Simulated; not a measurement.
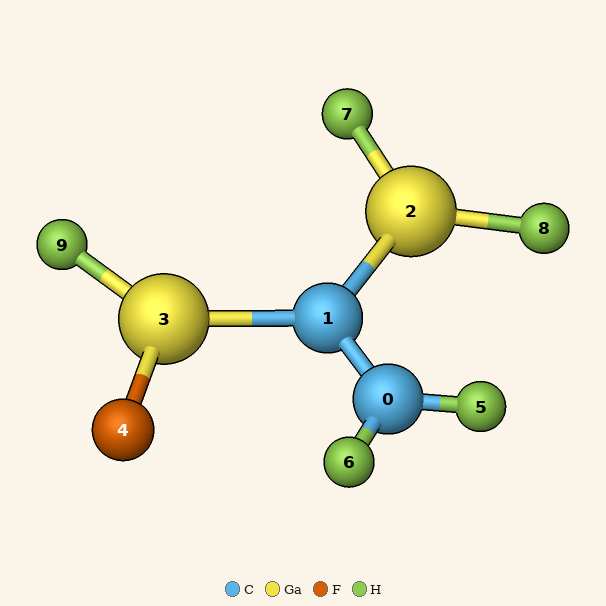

Starting geometry of the run. Atoms are numbered from 0, in the order of the input.

Input:

```yaml
crystal:
  periodic: [false, false, false]
  atoms:
    - {symbol: C, position_ang: [-0.811922, 0.185486, 1.180832]}
    - {symbol: C, position_ang: [-0.044054, -0.024994, 0.098807]}
    - {symbol: Ga, position_ang: [0.981579, -1.690753, 0.024307]}
    - {symbol: Ga, position_ang: [-0.070436, 1.377953, -1.246068]}
    - {symbol: F, position_ang: [-1.133265, 2.717946, -0.788647]}
    - {symbol: H, position_ang: [-0.873868, -0.535445, 1.998575]}
    - {symbol: H, position_ang: [-1.417651, 1.083139, 1.309527]}
    - {symbol: H, position_ang: [1.905824, -2.021407, -1.200673]}
    - {symbol: H, position_ang: [0.833528, -2.671064, 1.244424]}
    - {symbol: H, position_ang: [0.630286, 1.579149, -2.621083]}
basis:
  gaussian: {orbitals: def2-SVP}
hamiltonian: {xc: {name: revPBE}}
md: {timestep: 0.5 fs, n_steps: 50, ensemble: nvt_nose_hoover, temperature: 1000, initial_velocities: maxwell_boltzmann, seed: 618}
```

Command:

```sh
dft run in.yaml --threads 2 --pin off --events-out ev --progress --plain --max-ram 32768MiB --backend cpu
```

What the program printed (its end):

```
mean field -109601.29145919 eV, -4027.7731707018 hartree, gradient 1.1e-5 eV, S^2 0.000000; 1 other end points of the search recorded, 0 dependent functions left out
the calculation of the forces begins
reference -109601.29151890 eV, -4027.7731728959 hartree; 44, 44 occupied and 87, 87 virtual orbitals, 1464 factors
md step    50: t =    25.00 fs  T =   562.1 K  F+E_penalty+E_count = -109601.29145919 eV  E_kin = 0.581231 eV  conserved = -109600.72120700 eV  (32 SCF iters)
Total energy: -109601.29151890 eV, -4027.7731728959 hartree
Atom 0 at    -0.993365     0.131458     1.312753 Å, force    -0.936656     2.416112    -1.620488 eV/Å
Atom 1 at    -0.256233    -0.085799     0.203507 Å, force     1.742050    -0.346336    -1.209822 eV/Å
Atom 2 at     1.072277    -1.752325     0.019024 Å, force    -0.423907     1.010857    -0.569960 eV/Å
Atom 3 at    -0.137350     1.386506    -1.247609 Å, force    -0.517574    -0.215553    -0.023635 eV/Å
Atom 4 at    -0.950894     2.995938    -0.904933 Å, force     0.448714    -0.802693    -0.065148 eV/Å
Atom 5 at    -1.167028    -0.537550     2.105055 Å, force    -0.060668    -1.479380     1.579224 eV/Å
Atom 6 at    -1.614463     1.084201     1.355177 Å, force     0.457133    -0.674126     0.284283 eV/Å
Atom 7 at     2.080290    -1.818674    -1.368545 Å, force    -0.753001    -0.037493     1.145391 eV/Å
Atom 8 at     0.993635    -2.737329     1.283175 Å, force     0.177898    -0.018949    -0.268736 eV/Å
Atom 9 at     0.393548     1.239848    -2.799844 Å, force    -0.133989     0.147562     0.748891 eV/Å
Dipole moment:     0.150288    -0.476870     0.176532 e Å
```

The run converged.

The run behind this (10 atoms in its input) took 1.9 min (wall time) on 2 threads of AMD EPYC 7R13. The host was shared with other jobs. The program was a development build.
